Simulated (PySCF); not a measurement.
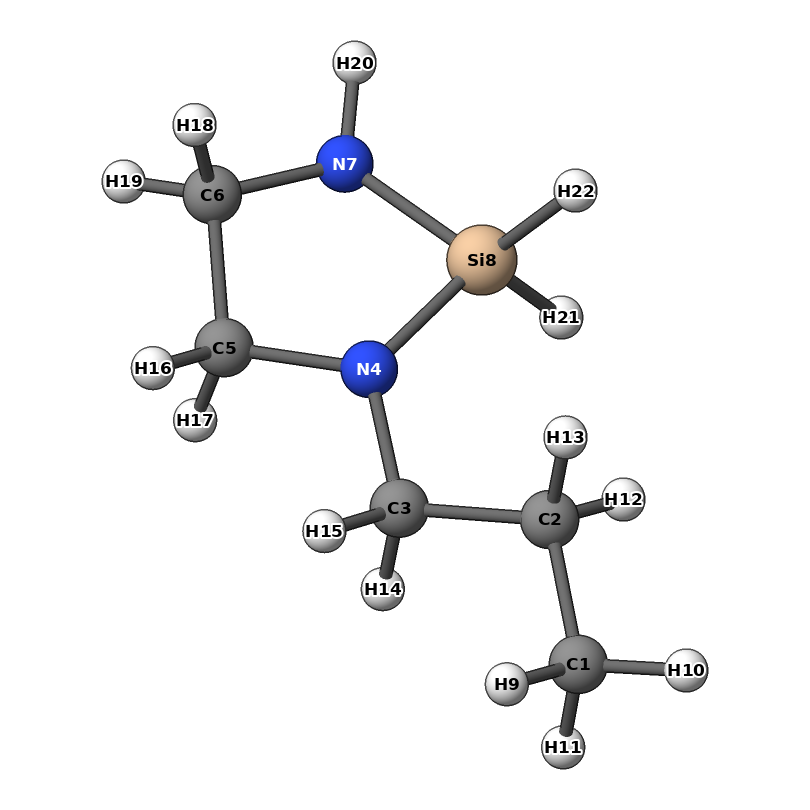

The questions are on Hirshfeld charges. Computed geometry: GFN2-xTB optimisation. No frequency run is at hand to confirm it as a minimum. Properties computed with PBE0/pcSseg-1, gas phase (PySCF 2.14.0).

> Which atom carries the highest charge (most positive or least negative)?

Si8 (0.38 e).

> And the lowest?

N7 (−0.26 e).

Give the Hirshfeld charges atom by atom.

```tsv
atom	value (e)
C1	−0.11
C2	−0.07
C3	−0.02
N4	−0.18
C5	−0.03
C6	−0.03
N7	−0.26
Si8	0.38
H9	0.04
H10	0.04
H11	0.04
H12	0.04
H13	0.04
H14	0.03
H15	0.03
H16	0.04
H17	0.03
H18	0.03
H19	0.04
H20	0.11
H21	−0.10
H22	−0.10
```

The geometry is semi-empirical. Around Si such bond lengths and angles can be off by a tenth of an ångström or more and by several degrees, and values that hang on the shape move with them.

The PBE0/pcSseg-1 NMR shielding run behind this (22 atoms in its input) took 38 s (wall time) on one thread (processor not recorded).
